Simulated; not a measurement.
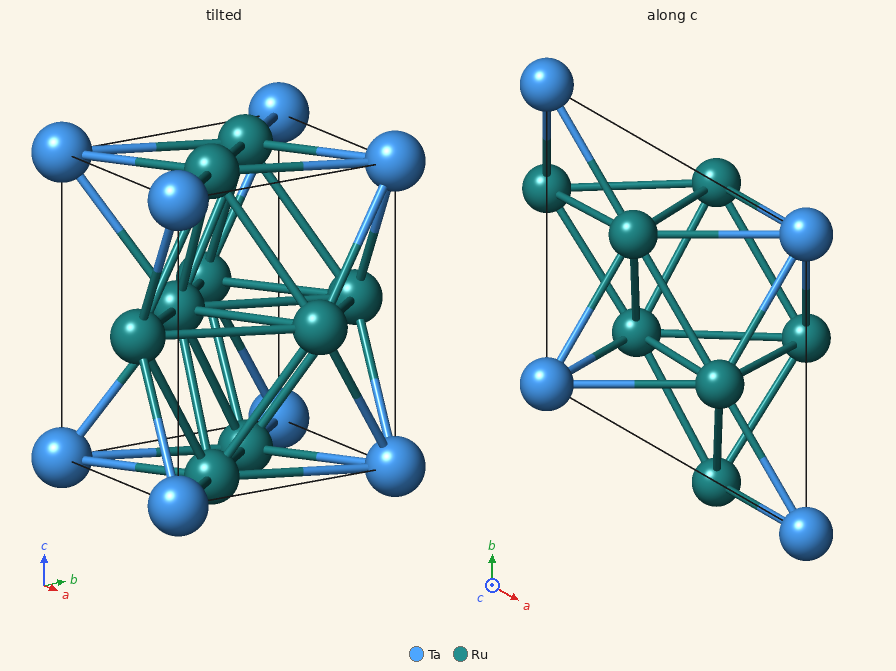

The figure gives a ball-and-stick picture of the atoms, viewed slightly off an axis and along the c axis. Lines trace the edges of the conventional unit cell.

TaRu5, space group P-62m (No. 189), a = 4.788 Å, b = 4.788 Å, c = 4.375 Å, α = 90.00°, β = 90.00°, γ = 120.00°. The structure was taken from a structure type filled with these elements by a generator (whether the compound takes this form wasn't checked). Earlier steps of the study may have refined or changed the cell and positions. A calculation with the program used it as input.

This one geometry was computed with an electronic-structure code (DFT, plane waves, PAW) at three levels of theory: PBEsol, r2SCAN and PBE.

Which level gives the highest pressure at this volume, and what does that say about its equilibrium volume?

Answer. Highest: PBE (0.0 GPa), which points to the largest equilibrium volume. Lowest, with the smallest volume: PBEsol (-9.7 GPa). Levels within 0.5 GPa of each other can't be told apart.

How does the band gap change with the level of theory?

Answer. All levels give a metal.

Collect the results in a table.

Answer.
| level | cutoff (eV) | k-mesh of the run's cell | gap (eV) | pressure (GPa) |
| --- | --- | --- | --- | --- |
| PBEsol | 420 | 12×12×8 | metal | -9.7 |
| r2SCAN | 500 | 12×12×8 | metal | -5.8 |
| PBE | 420 | 12×12×8 | metal | 0.0 |

Gaps are taken on the k-mesh, the band path or extra points of each run.

Wall-clock times with 6 atoms in the input: PBEsol single point, 4.1 min; PBE single point, 4.1 min; r2SCAN single point, 7.6 min. They ran on one thread of AMD EPYC 7R43 (Zen 3). Launch command: `dft run input.yaml --threads 1 --pin off --max-ram 2560MiB --backend cpu --events-out ev --progress --plain --runs-dir out`. This isn't a like-for-like benchmark. The hosts were shared, and the program was a development build.
